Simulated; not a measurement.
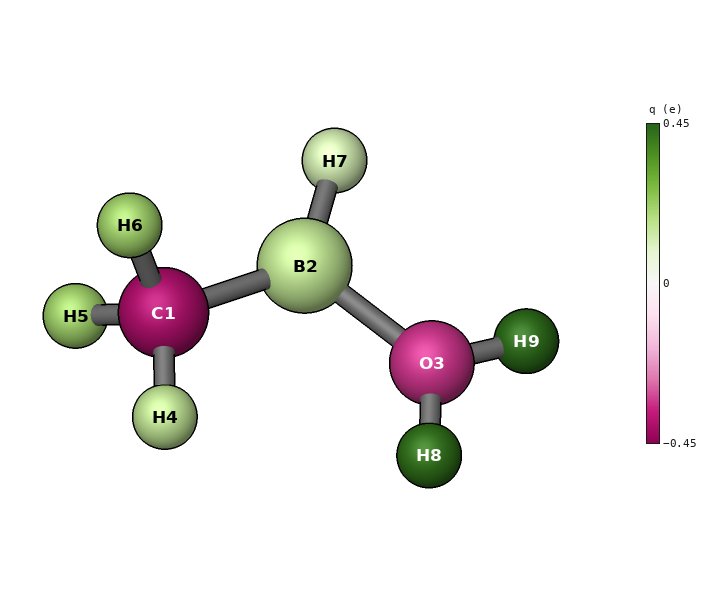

Atoms are coloured by their Mulliken charges. The species has charge +1 and is a spin singlet. The computed structure is the end point of a PBE0-D4/def2-TZVP optimisation. No frequency run is at hand to confirm it as a minimum. Level of theory: RKS PBE0-D4/def2-TZVP.

**Which atom carries the highest charge (most positive or least negative)?**

H8, H9 (0.43 e).

**And the lowest?**

C1 (−0.40 e).

List the Mulliken charges.

| atom | value (e) |
| --- | --- |
| C1 | −0.40 |
| B2 | 0.16 |
| O3 | −0.33 |
| H4 | 0.16 |
| H5 | 0.21 |
| H6 | 0.21 |
| H7 | 0.12 |
| H8 | 0.43 |
| H9 | 0.43 |

Mulliken values depend strongly on the basis set and can even reverse the polarity of a bond.

Time and hardware: the PBE0-D4/def2-TZVP relaxation behind this (9 atoms in its input) took 39 s (wall time) on 2 threads of Arm Neoverse V1. The host was shared with other jobs. The program was a development build.
